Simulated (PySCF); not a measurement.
## Electronic structure of C2H9OPSi2 in real space

Input

```
{"job": {"kind": "nmr", "xc": "PBE0", "basis": "pcSseg-1"}, "charge": 0, "multiplicity": 1}
O      2.362889    -0.801428    -1.214479
Si     1.331583    -0.634500     0.031606
C     -0.389368    -1.041473    -0.685629
C     -1.490379    -0.299499     0.067739
Si    -1.015430     1.537137     0.338454
P      1.197297     1.510398     0.695986
H      3.220464    -0.384636    -1.210400
H      1.722505    -1.518266     1.136432
H     -0.577346    -2.115391    -0.672854
H     -0.395762    -0.736297    -1.733632
H     -1.637503    -0.774161     1.040914
H     -2.438261    -0.384991    -0.465729
H     -1.739915     2.103485     1.479503
H     -1.264875     2.328103    -0.871333
H      1.109687     1.219509     2.041510
```

Launched as:

```sh
OMP_NUM_THREADS=1 python probes_run.py task.json out
```

Geometry: GFN2-xTB.

Computed with PBE0/pcSseg-1, SCF density, gas phase, non-relativistic in PySCF.

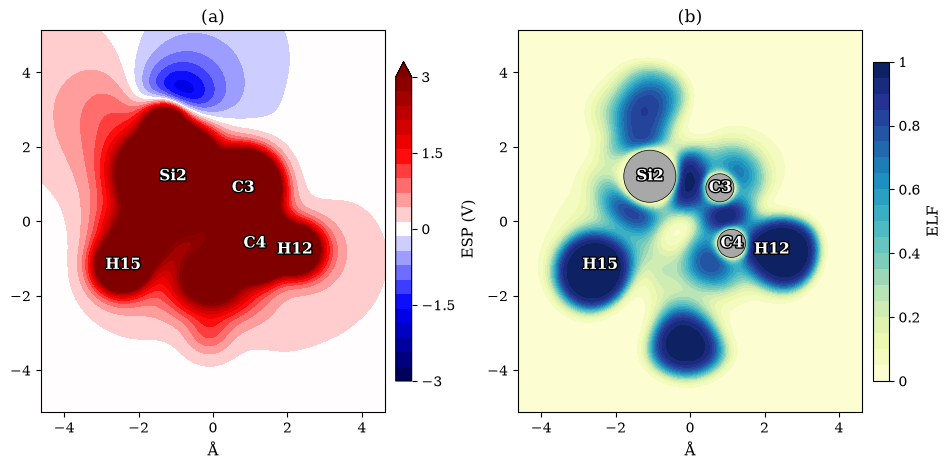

Figure 1. (a) molecular electrostatic potential; (b) electron localisation function on the plane of atoms Si2, C3 and C4. Grey discs cover the atomic cores in the ELF map.

Question: What does the map show?

Answer:
- The section cuts through Si, C and H sites.
- C–C (1.53 Å): the ELF peaks at about 0.95 between the atoms, as expected for a shared electron pair.
- C–Si (1.91 Å): the ELF peaks at about 0.95 between the atoms: a covalent bond.
- C–H (1.09 Å): the ELF climbs to about 1 towards the hydrogen, as it does in any bond to H (a covalent bond by its length).
- The ELF also peaks beside O1, away from the bonds: lone-pair regions.
- In this plane, outside the dense part of the molecule, the potential is most negative (−1.7 V) near O1, which lies off the plane.

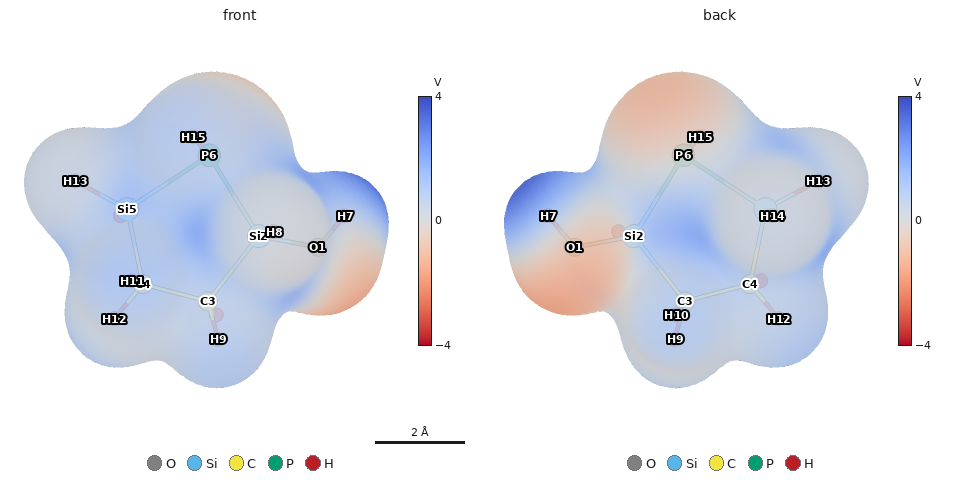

Figure 2. The molecular electrostatic potential painted on the density surface at 0.004 e/bohr³, seen from the front and from behind; red is negative and blue positive.

Question: Where is the surface potential most negative and most positive?

Answer: The most negative region (about −1.6 V) lies over O1, the most positive (about +3.2 V) over H7. O1 is a likely acceptor of a hydrogen bond.

The PBE0/pcSseg-1 NMR shielding run behind this (15 atoms in its input) took 23 s (wall time) on one thread of Arm Neoverse V2, with a peak memory of 0.76 GiB. The host was shared with other jobs.
